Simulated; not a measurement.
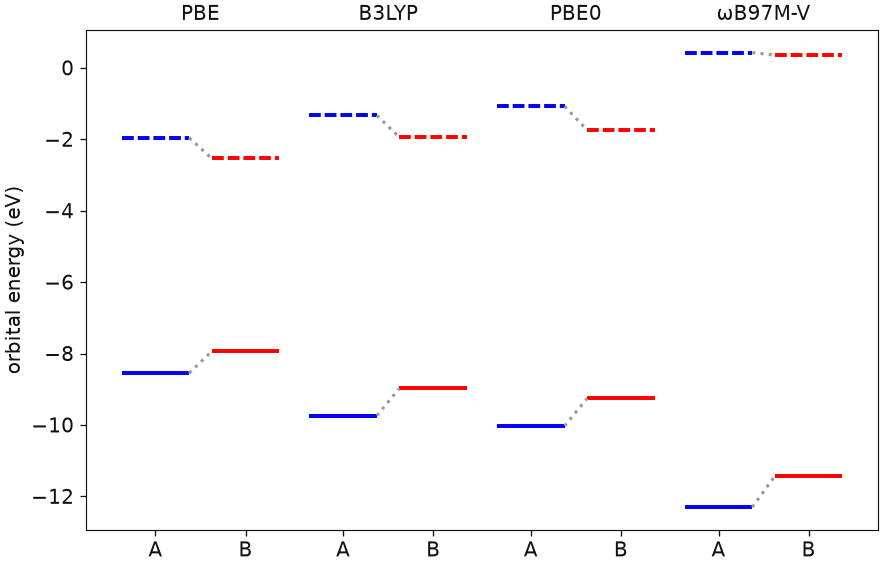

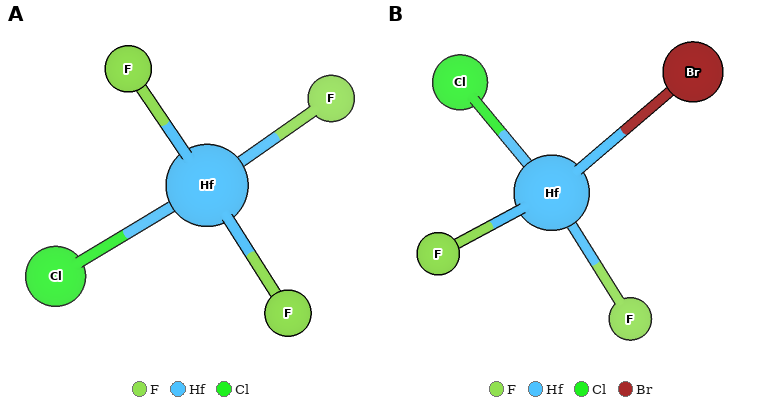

One change: A, HfClF₃ (SMILES [F][Hf]([F])([F])[Cl]), becomes B, HfBrClF₂ (SMILES [F][Hf]([F])([Cl])[Br]). F on Hf is replaced by Br. HOMO (solid) and LUMO (dashed) computed in def2-TZVPP at PBE0-D4/def2-TZVP geometries, both minima by their frequencies, gas phase. Empty levels above zero depend strongly on the basis.

**What does the change do to HOMO and LUMO?**

PBE: the HOMO rises by 0.61 eV, the LUMO falls by 0.58 eV, and the separation goes from 6.59 to 5.40 eV. B3LYP: the HOMO rises by 0.76 eV, the LUMO falls by 0.62 eV, and the separation goes from 8.41 to 7.03 eV. PBE0: the HOMO rises by 0.77 eV, the LUMO falls by 0.67 eV, and the separation goes from 8.95 to 7.51 eV. ωB97M-V: the HOMO rises by 0.87 eV, the LUMO falls by 0.07 eV, and the separation goes from 12.73 to 11.79 eV.

**Do the functionals agree on the effect?**

They agree on the direction for both levels; the HOMO shift lies between 0.61 and 0.87 eV and the LUMO shift between −0.67 and −0.07 eV, while the separations themselves differ by up to 6.4 eV between functionals.

Known limits of this run: core potentials past krypton; spin-orbit coupling is left out, and with Hf it can shift these values.
